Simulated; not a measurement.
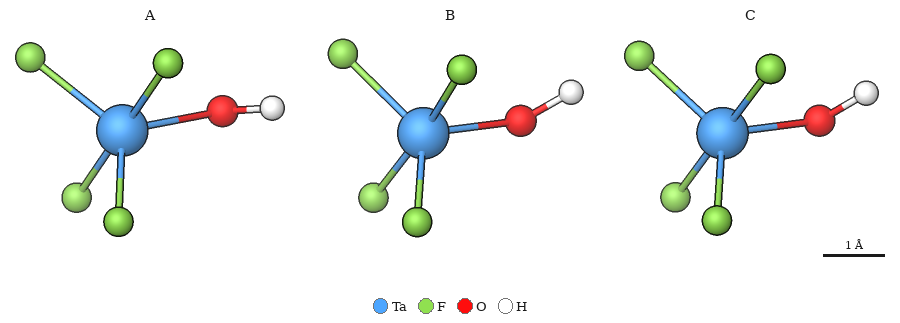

3 geometries from one relaxation of TaHOF4, in shuffled order. A ball-and-stick model, seen from a free direction.

The run prepares the start of a later molecular dynamics calculation, from a guessed geometry.

Level of theory: RKS r2SCAN-D4/def2-SVP. Set-up: no spin polarisation; force threshold 0.02 eV/Å; at most 40 steps.

Q: Put them in the order of the run, from the start to the converged end.

A: A, C, B. They are steps 0, 2, 7, at +50.3 kJ/mol, +5.24 kJ/mol relative to the last. The H atom moves most after the best rigid fit: 0.35 Å. By element the largest moves are H 0.35 Å, O 0.25 Å, F 0.24 Å, Ta 0.05 Å. Among the contacts that change: O–Ta 2.020 → 1.875 Å, F–Ta 1.930 → 1.872 Å, H–O 1.010 → 0.966 Å, F–Ta 1.930 → 1.898 Å. Bond angles that change, for instance: Ta–O–H 109.5° → 133.4°, F–Ta–F 180.0° → 173.3°, F–Ta–F 120.0° → 126.3°. Among other motions, groups turn about O–Ta by about 35°. The energy falls by 50.3 kJ/mol in 7 geometry steps. Largest force component: 2.7 eV/Å at the start, 0.016 eV/Å at the end.

Run time: the r2SCAN-D4/def2-SVP relaxation behind this (7 atoms in its input) took 33 s on 2 threads of AMD EPYC 7R32 (Zen 2), with a peak memory of 0.19 GiB. Command: `dft run input.yaml --threads 2 --pin off --max-ram 3072MiB --backend cpu --events-out ev --progress --plain --runs-dir out`. The host was shared, so the time is rough. The program was a development build.
